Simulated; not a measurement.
# States layer by layer in 1T-SnO₂ monolayer

The density of states of 1T-SnO₂ monolayer, projected onto the atoms of each layer (LDA, 42 × 42 k-points in the plane). Symbols along the top name the layers, the dashed line is the valence edge. The brightest or darkest 1 % of values share one colour.

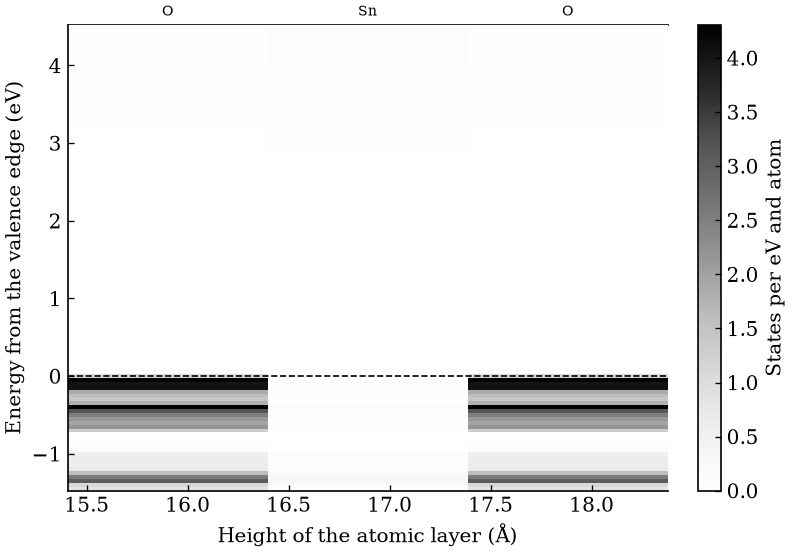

On this mesh of k-points the gap is 2.87 eV, and no layer has states in it. In the top 1 eV of the valence band the O layers at 15.9 and 17.9 Å have the most states per atom (1.90 per eV), in the lowest 1 eV of the conduction band the Sn layer at 16.9 Å (0.07). Spin–orbit coupling is left out. The sheet is a model: the run doesn't tell whether it can be made.

Unless a measurement is named, the values are calculated.

The run (SCF, bands and DOS, LDA, SnO2, 3 atoms, k-mesh 42×42×1, cutoff 420 eV) took 17 s on 4 threads of Intel Xeon 6975P-C (Granite Rapids), shared host.
